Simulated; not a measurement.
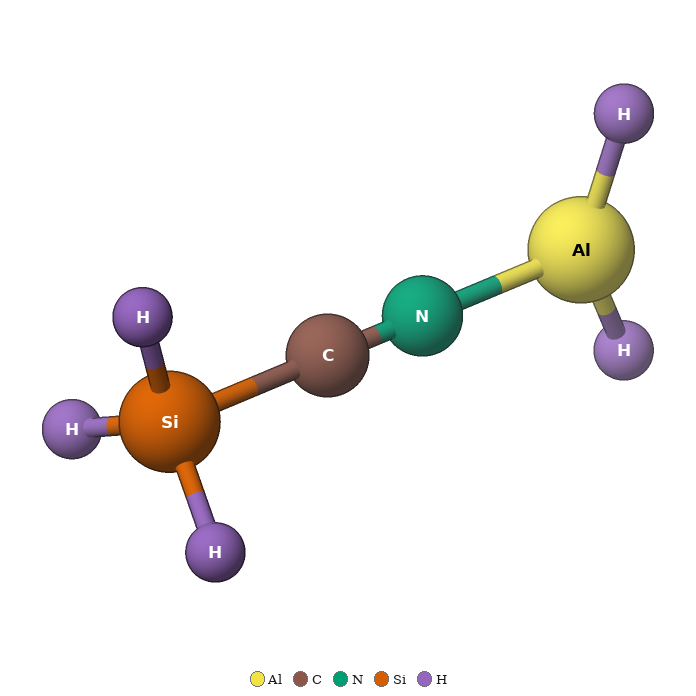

State: charge +1, singlet. Computed geometry: PBE0-D4/def2-TZVP optimisation. No frequency run is at hand to confirm it as a minimum. Level of theory: RKS PBE0-D4/def2-TZVPP.

### What is the HOMO–LUMO gap?

6.46 eV.

### Estimate the dispersion correction.

−11.7 kJ/mol.

### Give the HOMO energy (Kohn–Sham orbital) at this level.

−13.49 eV.

Run time: the PBE0-D4/def2-TZVPP run behind this (9 atoms in its input) needed 3.8 s (wall time) on 2 threads of Intel Xeon Platinum 8259CL. The host was shared, so the time is rough. The program was a development build.
